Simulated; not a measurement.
# 3 CH3CH2OH + 4 CO2 in a periodic box: molecular dynamics

Aim: see how the packed molecules move, order and perhaps react. The start is relaxed first. Runs: 60 steps of 0.75 fs under a Langevin thermostat at 1500 K; 140 steps of 0.5 fs under a Langevin thermostat at 1500 K. The molecules were packed at random to 0.723 g/cm³.

Method: DFT LDA, plane waves, PAW, scalar-relativistic, no spin polarisation.

## 1. The structure to begin with

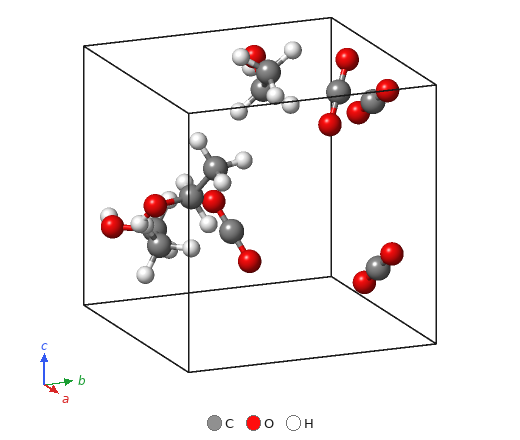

Start, viewed slightly off an axis; carbon grey, oxygen red, hydrogen white. Each atom of the cell is drawn once.

Its coordinates follow in the input file.

## 2. Relaxing the start

input.yaml

```yaml
crystal:
  lattice:
    - [8.969029, 0.0, 0.0]
    - [0.0, 8.969029, 0.0]
    - [0.0, 0.0, 8.969029]
  atoms:
    - { symbol: C, position: [0.8779456, 0.1319085, 0.7243548] }
    - { symbol: C, position: [0.7840414, 0.0741023, 0.5968509] }
    - { symbol: O, position: [0.810609, -0.0823973, 0.5863549] }
    - { symbol: H, position: [0.7506549, -0.1205209, 0.5046209] }
    - { symbol: H, position: [0.6655131, 0.097109, 0.6179165] }
    - { symbol: H, position: [0.8148081, 0.1308537, 0.4926649] }
    - { symbol: H, position: [0.8624428, 0.2520202, 0.7382362] }
    - { symbol: H, position: [0.8465621, 0.0760786, 0.8278686] }
    - { symbol: H, position: [0.99568, 0.1097833, 0.7027656] }
    - { symbol: C, position: [0.2115569, 0.188116, 0.2472689] }
    - { symbol: C, position: [0.0506525, 0.2362395, 0.2617847] }
    - { symbol: O, position: [-0.0377403, 0.1039895, 0.2639668] }
    - { symbol: H, position: [-0.1414139, 0.1338794, 0.2732788] }
    - { symbol: H, position: [0.035098, 0.3010411, 0.3646479] }
    - { symbol: H, position: [0.0194742, 0.3082328, 0.1676204] }
    - { symbol: H, position: [0.2854412, 0.2850467, 0.2449481] }
    - { symbol: H, position: [0.2425521, 0.1174052, 0.3413768] }
    - { symbol: H, position: [0.2269469, 0.1245883, 0.1445829] }
    - { symbol: C, position: [0.5735938, 0.4743303, 0.9793829] }
    - { symbol: C, position: [0.4448583, 0.5076179, 0.8757687] }
    - { symbol: O, position: [0.3154327, 0.5261879, 0.9663904] }
    - { symbol: H, position: [0.2320729, 0.5476378, 0.9006683] }
    - { symbol: H, position: [0.4679435, 0.6090934, 0.8110244] }
    - { symbol: H, position: [0.4298188, 0.4155909, 0.7962269] }
    - { symbol: H, position: [0.6767402, 0.4588325, 0.9162918] }
    - { symbol: H, position: [0.5889253, 0.5662762, 1.0576638] }
    - { symbol: H, position: [0.5508458, 0.3730033, 1.0428839] }
    - { symbol: C, position: [0.4466726, 0.971151, 0.1346403] }
    - { symbol: O, position: [0.5498443, 0.9829372, 0.2151785] }
    - { symbol: O, position: [0.343501, 0.9593648, 0.0541022] }
    - { symbol: C, position: [0.800002, 0.6617339, 0.9407557] }
    - { symbol: O, position: [0.7463607, 0.7192486, 1.046038] }
    - { symbol: O, position: [0.8536433, 0.6042192, 0.8354733] }
    - { symbol: C, position: [0.5759574, 0.3252168, 0.3813791] }
    - { symbol: O, position: [0.5031114, 0.2835539, 0.4825095] }
    - { symbol: O, position: [0.6488034, 0.3668797, 0.2802487] }
    - { symbol: C, position: [0.5025452, 0.9262013, 0.7973885] }
    - { symbol: O, position: [0.6131788, 0.9382811, 0.8672741] }
    - { symbol: O, position: [0.3919117, 0.9141214, 0.727503] }
basis:
  ecutwfc: 420.0
kpoints:
  mp_grid: { grid: [1, 1, 1] }
hamiltonian:
  xc: lda
scf:
  occupations: { method: fermi_dirac, width: 0.02 }
  lower_state_search: "off"
relax:
  f_tol: 0.3
  max_steps: 15
  adjacent_minimum: "off"
```

Launch:

```sh
> dft run input.yaml --threads 1 --pin off --max-ram 3072MiB --backend cpu --events-out ev --progress --plain --runs-dir out
```

Log, cut to the lines that bear on the results:

```text
Warning: RAYON_NUM_THREADS=1 ignored (pool sized by the plan → 1); use --threads N
[...]
Pseudopotentials: kind: paw
Pseudopotential: C, paw, valence charge 4, recommended cutoff 420 eV (normal), C.paw
Pseudopotential: O, paw, valence charge 6, recommended cutoff 420 eV (normal), O.paw
Pseudopotential: H, paw, valence charge 1, recommended cutoff 420 eV (normal), H.paw
Functional definition: SPW92
[...]
Crystal: 39 atoms, lattice volume = 721.500 Å³
Basis set: ecut = 420 eV, 13997 PW (Γ)
Bands: 101, of which v1, the nominal top of the filled ones, is band 62 counted from 1 (61 counted from 0)
Symmetry: 1 space group operations
Space group: P1 (ITA 1), of the structure as read, at distance tolerance 9.0e-5 Å
k-points: 1
[...]
SCF iter   1: F=—  HF=-8811.715717 eV  |F-HF|=—  |Δ(HF+E_count)|=         —  Δρ=7.09e-3  dr2=4.78e-1  ethr=1.77e-3  ⟨swp⟩=6.0  Hψ=450  notcnv=0  defer=10
[...]
relax step   1: F+E_penalty+E_count = -8811.55012860 eV  Δ(F+E_penalty+E_count) = +0.000e0 eV  max|allowed force component| = 1.632e0 eV/Å  Δτ_max = 0.0000 Å  (8 SCF iters, dr2 threshold 1.00e-4 eV, accepted)
[...]
relax step   3: F+E_penalty+E_count = -8812.21859889 eV  Δ(F+E_penalty+E_count) = -1.715e-1 eV  max|allowed force component| = 2.983e-1 eV/Å  Δτ_max = 0.1941 Å  (9 SCF iters, accepted)
[...]
relax step   4: F+E_penalty+E_count = -8812.30069307 eV  Δ(F+E_penalty+E_count) = -8.209e-2 eV  max|allowed force component| = 6.351e-1 eV/Å  Δτ_max = 0.1948 Å  (9 SCF iters, accepted)
```

## 3. More of the same log: start relaxed

Output, continued:

```text
preconditioner: auto → Resta (q_TF=auto, 2.034 Å⁻¹)  ε∞=2.1  [insulator: Δε(μ)=4.113 eV  Ē_g=13.452 eV  σ=0.020 eV  W_gap=1.00  n_scr=92 (ndim 8)  ℏωp=14.4 eV  f_vac=0.459  D(μ)=0.00/eV (n_scr^D=0)  ε∞_Penn≈2.1  vacuum switching on, ρ_ref=1.3e-2 e/Å³]
relax step   5: F+E_penalty+E_count = -8812.36843187 eV  Δ(F+E_penalty+E_count) = -6.774e-2 eV  max|allowed force component| = 6.982e-1 eV/Å  Δτ_max = 0.1956 Å  (6 SCF iters, dr2 threshold 1.00e-4 eV, accepted)
preconditioner: auto → Resta (q_TF=auto, 2.034 Å⁻¹)  ε∞=2.1  [insulator: Δε(μ)=4.138 eV  Ē_g=13.460 eV  σ=0.020 eV  W_gap=1.00  n_scr=92 (ndim 8)  ℏωp=14.4 eV  f_vac=0.460  D(μ)=0.00/eV (n_scr^D=0)  ε∞_Penn≈2.1  vacuum switching on, ρ_ref=1.3e-2 e/Å³]
relax step   6: F+E_penalty+E_count = -8812.42252518 eV  Δ(F+E_penalty+E_count) = -5.409e-2 eV  max|allowed force component| = 6.771e-1 eV/Å  Δτ_max = 0.1936 Å  (6 SCF iters, dr2 threshold 1.00e-4 eV, accepted)
preconditioner: auto → Resta (q_TF=auto, 2.034 Å⁻¹)  ε∞=2.1  [insulator: Δε(μ)=4.165 eV  Ē_g=13.487 eV  σ=0.020 eV  W_gap=1.00  n_scr=92 (ndim 8)  ℏωp=14.4 eV  f_vac=0.461  D(μ)=0.00/eV (n_scr^D=0)  ε∞_Penn≈2.1  vacuum switching on, ρ_ref=1.3e-2 e/Å³]
relax step   7: F+E_penalty+E_count = -8812.47385566 eV  Δ(F+E_penalty+E_count) = -5.133e-2 eV  max|allowed force component| = 4.447e-1 eV/Å  Δτ_max = 0.2000 Å  (6 SCF iters, dr2 threshold 1.00e-4 eV, accepted)
preconditioner: auto → Resta (q_TF=auto, 2.034 Å⁻¹)  ε∞=2.1  [insulator: Δε(μ)=4.179 eV  Ē_g=13.501 eV  σ=0.020 eV  W_gap=1.00  n_scr=92 (ndim 8)  ℏωp=14.4 eV  f_vac=0.462  D(μ)=0.00/eV (n_scr^D=0)  ε∞_Penn≈2.1  vacuum switching on, ρ_ref=1.3e-2 e/Å³]
relax step   8: F+E_penalty+E_count = -8812.52531368 eV  Δ(F+E_penalty+E_count) = -5.146e-2 eV  max|allowed force component| = 2.093e-1 eV/Å  Δτ_max = 0.1916 Å  (9 SCF iters, accepted)
preconditioner: auto → Resta (q_TF=auto, 2.034 Å⁻¹)  ε∞=2.1  [insulator: Δε(μ)=4.210 eV  Ē_g=13.507 eV  σ=0.020 eV  W_gap=1.00  n_scr=92 (ndim 8)  ℏωp=14.4 eV  f_vac=0.464  D(μ)=0.00/eV (n_scr^D=0)  ε∞_Penn≈2.1  vacuum switching on, ρ_ref=1.3e-2 e/Å³]
relax step   9: F+E_penalty+E_count = -8812.56997872 eV  Δ(F+E_penalty+E_count) = -4.467e-2 eV  max|allowed force component| = 2.917e-1 eV/Å  Δτ_max = 0.1950 Å  (9 SCF iters, accepted)
preconditioner: auto → Resta (q_TF=auto, 2.034 Å⁻¹)  ε∞=2.1  [insulator: Δε(μ)=4.270 eV  Ē_g=13.520 eV  σ=0.020 eV  W_gap=1.00  n_scr=92 (ndim 8)  ℏωp=14.4 eV  f_vac=0.466  D(μ)=0.00/eV (n_scr^D=0)  ε∞_Penn≈2.1  vacuum switching on, ρ_ref=1.3e-2 e/Å³]
relax step  10: F+E_penalty+E_count = -8812.61291566 eV  Δ(F+E_penalty+E_count) = -4.294e-2 eV  max|allowed force component| = 2.502e-1 eV/Å  Δτ_max = 0.1950 Å  (9 SCF iters, accepted)
Free energy (F): -8812.612916 eV
Harris-Foulkes:  -8812.612916 eV  (|F-HF|=2.47e-8)
Internal energy: -8812.612916 eV  (E = F + TS)
E sigma→0 (E₀):  -8812.612916 eV
Fermi energy:    -0.951499 eV
--- Per-component energies (eV) ---
  E_band       = -1396.888051
  E_kinetic    = 3047.762374
  E_local      = -13815.444269  (includes V_loc(G=0)·N_el)
  E_nonlocal   = 869.977493
  E_hartree    = 5393.289236
  E_xc         = -1403.793794
  E_vxc        = -1787.475422  (∫ρ·V_xc dr)
  E_paw        = -2550.667055  (= ΣΔE_a)
  E_vpaw       = -498.294413  (= ΣTr[D̂ρ^β])
  E_aug_tail   = 0.004345  (compensation charges beyond the density's cutoff)
  E_ewald      = -355.435707
  E_core_change = 1.694461  (= ΣΔE_core)
  E_smearing   = -0.000000  (= −TS)
  E_closure    = -0.000000  (closes the sum)
  Σ components = -8812.612916   (vs F -8812.612916, Δ=0.00e0)
--- Forces (eV/Å), atoms counted from 1 ---
  atom   1  C     -0.01428793    -0.00761902    -0.03360593
  atom   2  C      0.01089029    -0.09611706     0.04619508
  atom   3  O      0.04902184     0.17968827     0.06256471
  atom   4  H     -0.01415142    -0.00310415    -0.06034197
  atom   5  H      0.04780421     0.00002813    -0.00018823
  atom   6  H     -0.00648893     0.00398589     0.01403015
  atom   7  H      0.00471676    -0.05115927     0.00655133
  atom   8  H      0.01807186     0.02497379    -0.02633183
  atom   9  H     -0.05275342     0.01423788    -0.00311639
  atom  10  C     -0.02031865    -0.00688799     0.00082294
  atom  11  C      0.02247372     0.00149469    -0.00687494
  atom  12  O     -0.01791985    -0.00416508    -0.00579229
  atom  13  H     -0.00186090    -0.00974307    -0.00136975
  atom  14  H     -0.00768197    -0.00662052    -0.01720549
  atom  15  H     -0.00699082    -0.00971843    -0.00711882
  atom  16  H     -0.00985143    -0.01470925    -0.01206950
  atom  17  H     -0.00559124     0.00253116    -0.01647324
  atom  18  H     -0.00611824    -0.00020751     0.00594874
  atom  19  C     -0.03250954     0.01739071     0.00539853
  atom  20  C      0.01077793    -0.02406651     0.03607821
  atom  21  O     -0.01514587     0.05079935    -0.12391132
  atom  22  H      0.06516671    -0.05053695     0.08009588
  atom  23  H     -0.01194203    -0.07007378     0.04179708
[...]
  atom  24  H      0.00519417     0.05133226     0.07435092
  atom  25  H     -0.01639670     0.00395510     0.02788942
  atom  26  H     -0.00112236    -0.05214940    -0.06531989
  atom  27  H      0.01602898     0.06587067    -0.03056599
  atom  28  C      0.00286856    -0.03074047     0.00544206
  atom  29  O     -0.25024836    -0.16930588    -0.21144290
  atom  30  O      0.22251028     0.22184187     0.22841871
  atom  31  C     -0.01637392     0.01990648     0.00168884
  atom  32  O      0.10617580    -0.09370598    -0.13364432
  atom  33  O     -0.06853000     0.03872600     0.16394993
  atom  34  C      0.00232607     0.02251244     0.00333623
  atom  35  O      0.13386541     0.01459288    -0.10441910
  atom  36  O     -0.14375862    -0.02390293     0.10202666
  atom  37  C      0.05429948     0.07829385    -0.02509467
  atom  38  O     -0.05468024    -0.03994860    -0.08544456
  atom  39  O      0.00245910    -0.04796042     0.06368714
  max |Σ_I F_I| component: 2.81e-4 eV/Å
--- Relaxed structure (10 steps of the walk, 10 accepted, 0 SCFs on fresh bases) ---
  F+E_penalty+E_count = -8812.61291566 eV   max|allowed force component| = 2.502e-1 eV/Å
  atoms:
    - { symbol: C, position: [0.8924629289874082, 0.1398047307902791, 0.726815553524368] }
    - { symbol: C, position: [0.8045113214656554, 0.10190018756703446, 0.5897075848909564] }
    - { symbol: O, position: [0.777313612865044, -0.053955464357080214, 0.5868439046237195] }
    - { symbol: H, position: [0.7618719529113452, -0.08413964088121664, 0.48394962040561673] }
    - { symbol: H, position: [0.6961521149369605, 0.16285779642027895, 0.5913724563520851] }
    - { symbol: H, position: [0.8655896724471517, 0.13495362804639274, 0.48745484103948283] }
    - { symbol: H, position: [0.9065279017595691, 0.26158606500228193, 0.7360997293648657] }
    - { symbol: H, position: [0.835125951231334, 0.09961860374648614, 0.8279185713805348] }
    - { symbol: H, position: [1.0037711693889422, 0.0880447153564338, 0.7228389587914029] }
    - { symbol: C, position: [0.17635184566657183, 0.19377197364639934, 0.22419197385907916] }
    - { symbol: C, position: [0.0161034790335163, 0.23950107078071436, 0.23637860792671975] }
    - { symbol: O, position: [-0.07488027207800653, 0.11099775268386369, 0.23715133055106402] }
    - { symbol: H, position: [-0.17850594640529807, 0.14390308116899309, 0.2332531856389105] }
    - { symbol: H, position: [-0.0012131912656338925, 0.30560975344830177, 0.33976693292829935] }
    - { symbol: H, position: [-0.013521519542283015, 0.3129535420244879, 0.14153104660252677] }
    - { symbol: H, position: [0.2476512683980504, 0.29323418980296995, 0.2132022766442193] }
    - { symbol: H, position: [0.21188213627084349, 0.13039396546158652, 0.3233091291559349] }
    - { symbol: H, position: [0.1926776745273459, 0.1235296085564271, 0.12467469493631501] }
    - { symbol: C, position: [0.5656880562305027, 0.4339436009142214, 0.9762747429402646] }
    - { symbol: C, position: [0.4426383608517331, 0.5049022066588152, 0.8881747707365772] }
    - { symbol: O, position: [0.3132946968049129, 0.5032262900019385, 0.9774825945484278] }
    - { symbol: H, position: [0.233696121186947, 0.5554039837626031, 0.9253154826996844] }
    - { symbol: H, position: [0.47336605446785424, 0.6212297050813914, 0.8571603218841625] }
    - { symbol: H, position: [0.42468694248183575, 0.4430424510775249, 0.7822201499878444] }
    - { symbol: H, position: [0.6696474955531656, 0.4285894341823564, 0.9110126441282721] }
    - { symbol: H, position: [0.586593476374843, 0.4975268011338666, 1.0797099431755133] }
    - { symbol: H, position: [0.5347506351081717, 0.319218500300835, 1.0085965515841986] }
    - { symbol: C, position: [0.4867166426372442, 0.9476460857898094, 0.16930996109116586] }
    - { symbol: O, position: [0.5673344106743917, 1.019379747510473, 0.2421547128515842] }
    - { symbol: O, position: [0.4052492892466454, 0.8768514650117715, 0.09773669354978107] }
    - { symbol: C, position: [0.7823774410508915, 0.7228617251002414, 1.0213473054128044] }
    - { symbol: O, position: [0.7210769031316571, 0.7620306570440267, 1.1287974545132595] }
    - { symbol: O, position: [0.8438940457486024, 0.6820317016602434, 0.9149652450603016] }
    - { symbol: C, position: [0.5757535830502787, 0.29522884375066094, 0.37146396789153724] }
    - { symbol: O, position: [0.47032766784356017, 0.2793523694541891, 0.444777827533349] }
    - { symbol: O, position: [0.6815212151714797, 0.3137905181372832, 0.2982923601066835] }
    - { symbol: C, position: [0.5551907192793879, 0.8959408191829212, 0.7609211111038076] }
    - { symbol: O, position: [0.6228635266212065, 0.9315227905339925, 0.866007626585531] }
    - { symbol: O, position: [0.4800483158861712, 0.8606697444461995, 0.6617187339991467] }
```

It took 2 min on 1 thread of Intel Xeon at 2.50GHz (Skylake/Cascade Lake), shared host; peak memory 0.54 GiB.

Step by step:

```tsv
step	energy from step 1 (eV/cell)	largest force component (eV/Å)
1	0.0000	1.6324
2	-0.4970	0.5213
3	-0.6685	0.2983
4	-0.7506	0.6351
5	-0.8183	0.6982
6	-0.8724	0.6771
7	-0.9237	0.4447
8	-0.9752	0.2093
9	-1.0199	0.2917
10	-1.0628	0.2502
```

Step 1 is the start.

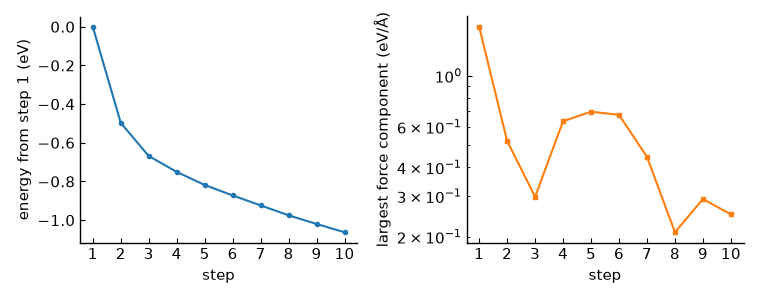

Energy and largest force along the relaxation.

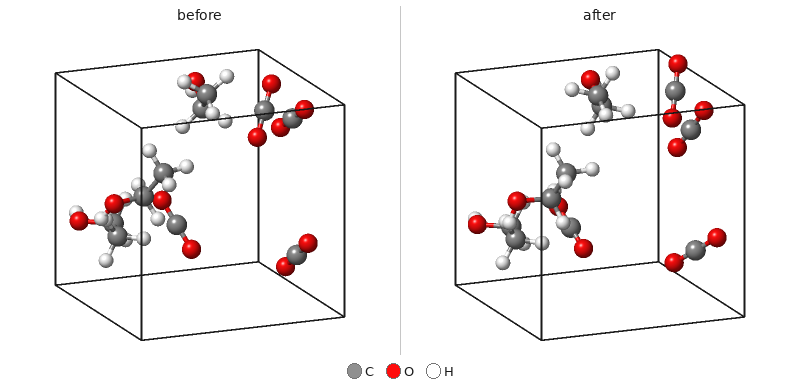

Before and after, at one scale. Each atom of the cell is drawn once.

Largest move: O39, 1.10 Å.

## 4. Run 1

60 steps of 0.75 fs under a Langevin thermostat at 1500 K, from the relaxed start.

input.yaml

```yaml
crystal:
  lattice:
    - [8.969029, 0.0, 0.0]
    - [0.0, 8.969029, 0.0]
    - [0.0, 0.0, 8.969029]
  atoms:
    - { symbol: C, position: [0.89246293, 0.13980473, 0.72681555] }
    - { symbol: C, position: [0.80451132, 0.10190019, 0.58970758] }
    - { symbol: O, position: [0.77731361, -0.05395546, 0.5868439] }
    - { symbol: H, position: [0.76187195, -0.08413964, 0.48394962] }
    - { symbol: H, position: [0.69615211, 0.1628578, 0.59137246] }
    - { symbol: H, position: [0.86558967, 0.13495363, 0.48745484] }
    - { symbol: H, position: [0.9065279, 0.26158607, 0.73609973] }
    - { symbol: H, position: [0.83512595, 0.0996186, 0.82791857] }
    - { symbol: H, position: [1.00377117, 0.08804472, 0.72283896] }
    - { symbol: C, position: [0.17635185, 0.19377197, 0.22419197] }
    - { symbol: C, position: [0.01610348, 0.23950107, 0.23637861] }
    - { symbol: O, position: [-0.07488027, 0.11099775, 0.23715133] }
    - { symbol: H, position: [-0.17850595, 0.14390308, 0.23325319] }
    - { symbol: H, position: [-0.00121319, 0.30560975, 0.33976693] }
    - { symbol: H, position: [-0.01352152, 0.31295354, 0.14153105] }
    - { symbol: H, position: [0.24765127, 0.29323419, 0.21320228] }
    - { symbol: H, position: [0.21188214, 0.13039397, 0.32330913] }
    - { symbol: H, position: [0.19267767, 0.12352961, 0.12467469] }
    - { symbol: C, position: [0.56568806, 0.4339436, 0.97627474] }
    - { symbol: C, position: [0.44263836, 0.50490221, 0.88817477] }
    - { symbol: O, position: [0.3132947, 0.50322629, 0.97748259] }
    - { symbol: H, position: [0.23369612, 0.55540398, 0.92531548] }
    - { symbol: H, position: [0.47336605, 0.62122971, 0.85716032] }
    - { symbol: H, position: [0.42468694, 0.44304245, 0.78222015] }
    - { symbol: H, position: [0.6696475, 0.42858943, 0.91101264] }
    - { symbol: H, position: [0.58659348, 0.4975268, 1.07970994] }
    - { symbol: H, position: [0.53475064, 0.3192185, 1.00859655] }
    - { symbol: C, position: [0.48671664, 0.94764609, 0.16930996] }
    - { symbol: O, position: [0.56733441, 1.01937975, 0.24215471] }
    - { symbol: O, position: [0.40524929, 0.87685147, 0.09773669] }
    - { symbol: C, position: [0.78237744, 0.72286173, 1.02134731] }
    - { symbol: O, position: [0.7210769, 0.76203066, 1.12879745] }
    - { symbol: O, position: [0.84389405, 0.6820317, 0.91496525] }
    - { symbol: C, position: [0.57575358, 0.29522884, 0.37146397] }
    - { symbol: O, position: [0.47032767, 0.27935237, 0.44477783] }
    - { symbol: O, position: [0.68152122, 0.31379052, 0.29829236] }
    - { symbol: C, position: [0.55519072, 0.89594082, 0.76092111] }
    - { symbol: O, position: [0.62286353, 0.93152279, 0.86600763] }
    - { symbol: O, position: [0.48004832, 0.86066974, 0.66171873] }
basis:
  ecutwfc: 420.0
kpoints:
  mp_grid: { grid: [1, 1, 1] }
hamiltonian:
  xc: lda
scf:
  occupations: { method: fermi_dirac, width: 0.02 }
  lower_state_search: "off"
md:
  timestep: 0.75
  n_steps: 60
  ensemble: nvt_langevin
  temperature: 1500.0
  initial_velocities: maxwell_boltzmann
  seed: 713732
  friction: 0.02
```

Launch:

```sh
> dft run input.yaml --threads 1 --pin off --max-ram 3072MiB --backend cpu --events-out ev --progress --plain --runs-dir out
```

Log, cut to the lines that bear on the results:

```text
Warning: md: disabling space-group detection — thermal motion breaks the input geometry's symmetry, so no spatial operation reduces the k-mesh or symmetrises the density; time reversal is kept, so that k and −k are solved as one point where they differ and the mesh holds both, and exact [...]
Warning: RAYON_NUM_THREADS=1 ignored (pool sized by the plan → 1); use --threads N
[...]
Pseudopotentials: kind: paw
Pseudopotential: C, paw, valence charge 4, recommended cutoff 420 eV (normal), C.paw
Pseudopotential: O, paw, valence charge 6, recommended cutoff 420 eV (normal), O.paw
[...]
Functional definition: SPW92
[...]
Crystal: 39 atoms, lattice volume = 721.500 Å³
Basis set: ecut = 420 eV, 13997 PW (Γ)
Bands: 101, of which v1, the nominal top of the filled ones, is band 62 counted from 1 (61 counted from 0)
Symmetry: 1 space group operations
k-points: 1
[...]
SCF iter   1: F=—  HF=-8812.789186 eV  |F-HF|=—  |Δ(HF+E_count)|=         —  Δρ=7.27e-3  dr2=4.89e-1  ethr=1.77e-3  ⟨swp⟩=7.0  Hψ=455  notcnv=0  defer=14
[...]
md step     0: t =     0.00 fs  T =  1461.5 K  F+E_penalty+E_count = -8812.61291566 eV  E_kin = 7.367820 eV  (10 SCF iters)
[...]
md step     1: t =     0.75 fs  T =  1381.2 K  F+E_penalty+E_count = -8812.32256379 eV  E_kin = 6.963016 eV  (9 SCF iters)
[...]
```

## 5. The output, continued: dynamics from the start

Output, continued, cut to the lines that bear on the results:

```text
SCF iter   1: F=—  HF=-8811.607828 eV  |F-HF|=—  |Δ(HF+E_count)|=         —  Δρ=5.58e-3  dr2=1.18e-1  ethr=9.08e-5  ⟨swp⟩=7.0  Hψ=506  notcnv=0
[...]
md step     2: t =     1.50 fs  T =  1212.2 K  F+E_penalty+E_count = -8811.57157641 eV  E_kin = 6.110864 eV  (9 SCF iters)
[...]
md step    16: t =    12.00 fs  T =  1190.9 K  F+E_penalty+E_count = -8810.26390700 eV  E_kin = 6.003363 eV  (8 SCF iters)
[...]
  atom   3  O      0.10421974     0.59143662     1.37795446
  atom   4  H     -0.05453783     0.91629805     0.34714086
  atom   5  H      1.28690015    -0.72523906     1.52764808
  atom   6  H      1.25584958     1.29383786    -2.28172893
  atom   7  H      0.51569144    -0.10466195    -0.99153415
  atom   8  H     -0.63914046    -0.47996444     0.30760456
[...]
--- MD trajectory: 60 steps, t = 0.0 → 45.0 fs ---
  final state: T = 1285.3 K   F+E_penalty+E_count = -8808.04014291 eV   E_kin = 6.479229 eV
```

Run time: 9.1 min. Hardware: 1 thread of Intel Xeon at 2.50GHz (Skylake/Cascade Lake), shared host; peak memory 0.56 GiB.

[end of part 1 of 2]
